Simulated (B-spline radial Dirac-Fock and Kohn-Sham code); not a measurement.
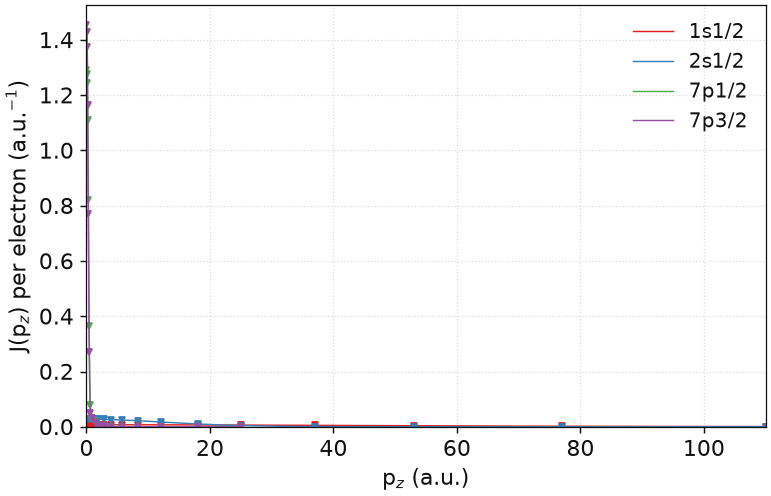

Compton profiles of the subshells 1s1/2, 2s1/2, 7p1/2 and 7p3/2, per electron. Species: the thorium atom ([Rn] 6d1 7s2 7p1), which is not the ground configuration. Level of theory: the impulse approximation on Dirac–Fock orbitals (average of configuration); calculated with a radial B-spline solver. Open shells are averaged over j.

Which of them has the largest mean momentum?

1s1/2, ⟨p⟩ = 107 a.u.
